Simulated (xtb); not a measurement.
# BH3S2O (SMILES OB(S)S) at GFN-FF (ALPB thf, reference state reference)

We compute a geometry optimisation of BH3S2O. 

Program for the calculation: xtb 6.7.1.

4 further runs of the same task are left out: 1 that didn't finish, 3 set aside as unsound or not needed.

## (1) The structure to begin with

BH3S2O has 7 atoms, charge 0, and is taken as a singlet. SMILES: `OB(S)S`. All atoms were displaced at random from a relaxed shape. The run starts from this shape.

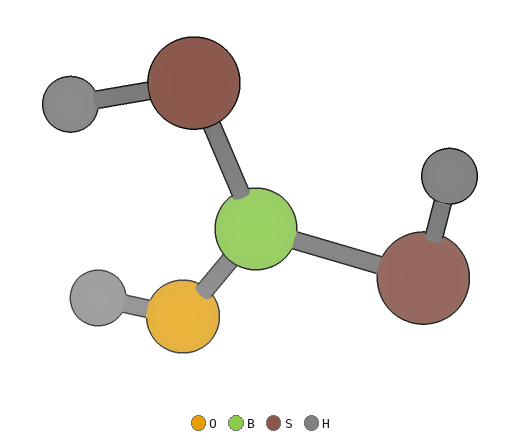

The structure, seen from a chosen angle (oxygen amber, boron green, sulfur brown, hydrogen grey).

## (2) A structure relaxation at GFN-FF (ALPB thf, reference state reference)

Input file coord:

```
$coord angs
    -1.2230380     0.6392060     0.3825570  O
    -0.0149720     0.0249610     0.2297960  B
     0.8225910    -0.2946790     1.8381480  S
     0.7183260    -0.3722260    -1.3815360  S
    -1.6661870     0.8504590    -0.3912980  H
     1.7463060    -0.8599100     1.2467900  H
    -0.3204650     0.1294180    -2.1242600  H
$end
```

Launch:

```
xtb coord --alpb thf reference --molden --norestart --gfnff --opt normal | tee out.txt
```

Log:

```text
* xtb version 6.7.1
[...]
      * Solvation model:               ALPB
        Solvent                        thf
[...]
        Solvent mass                       7.2106E+01 g/mol
[...]
   *** GEOMETRY OPTIMIZATION CONVERGED AFTER 13 ITERATIONS ***
[...]
         ::                     SUMMARY                     ::
         :::::::::::::::::::::::::::::::::::::::::::::::::::::
         :: total energy              -0.711779059113 Eh    ::
         :: total w/o Gsolv           -0.696945631904 Eh    ::
         :: total w/o Gsasa/hb        -0.698186531488 Eh    ::
         :: gradient norm              0.000284342694 Eh/a0 ::
         ::.................................................::
         :: bond energy               -0.671836358708 Eh    ::
         :: angle energy               0.002585658178 Eh    ::
         :: torsion energy             0.000012450287 Eh    ::
         :: repulsion energy           0.038140425728 Eh    ::
         :: electrostat energy        -0.062642474693 Eh    ::
         :: dispersion energy         -0.003081407097 Eh    ::
         :: HB energy                 -0.000000514473 Eh    ::
         :: XB energy                  0.000000000000 Eh    ::
         :: bonded atm energy         -0.000123411126 Eh    ::
         :: external energy            0.000000000000 Eh    ::
[...]
molecular dipole:
                 x           y           z       tot (Debye)
 q only:        0.038      -0.040      -0.696       1.775
           -------------------------------------------------
          |                Geometry Summary                 |
[...]
          | TOTAL ENERGY               -0.711779059113 Eh   |
          | GRADIENT NORM               0.000284342694 Eh/α |
           -------------------------------------------------
[...]
```

Standard error:

```text
normal termination of xtb
```

Run time: 0.03 s. Hardware: 1 thread of Intel Xeon Platinum 8259CL at 2.50GHz (Skylake/Cascade Lake), shared host.

Step by step:

| step | energy from the first frame kept (eV) |
| --- | --- |
| 0 | 0.0000 |
| 1 | -0.1892 |
| 2 | -0.2570 |
| 3 | -0.2668 |
| 4 | -0.2696 |
| 5 | -0.2708 |
| 6 | -0.2713 |
| 7 | -0.2717 |
| 8 | -0.2720 |
| 9 | -0.2723 |
| 10 | -0.2724 |
| 11 | -0.2727 |
| 12 | -0.2727 |

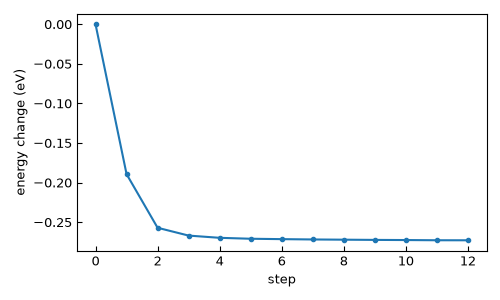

Energy along the run.

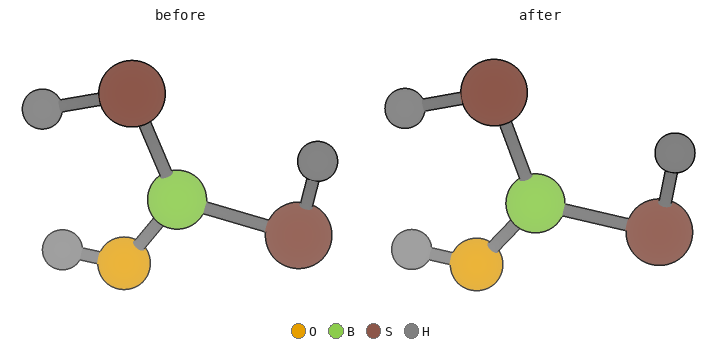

Before and after, at one scale.

After the run. Bond lengths: O1–B2 1.380 Å, B2–S3 1.850 Å, B2–S4 1.848 Å, O1–H5 0.971 Å, S3–H6 1.342 Å, S4–H7 1.339 Å. Angles: O1–B2–S3 119.5°, O1–B2–S4 121.8°, S3–B2–S4 118.7°, B2–O1–H5 120.3°, B2–S3–H6 90.7°, B2–S4–H7 95.1°.

## (3) Results

Level: GFN-FF (ALPB thf, reference state reference).

```
                           quantity         value
     steric energy (arbitrary zero)   -0.71178 Eh
dipole moment (from atomic charges)        1.77 D
                  dispersion energy  -8.09 kJ/mol
         solvent term in the energy  -38.9 kJ/mol
```

In words: At the final geometry: Bond lengths: O1–B2 1.380 Å, B2–S3 1.850 Å, B2–S4 1.848 Å, O1–H5 0.971 Å, S3–H6 1.342 Å, S4–H7 1.339 Å. Angles: O1–B2–S3 119.5°, O1–B2–S4 121.8°, S3–B2–S4 118.7°, B2–O1–H5 120.3°, B2–S3–H6 90.7°, B2–S4–H7 95.1°. The optimisation took 13 steps and changed the energy by -0.273 eV.
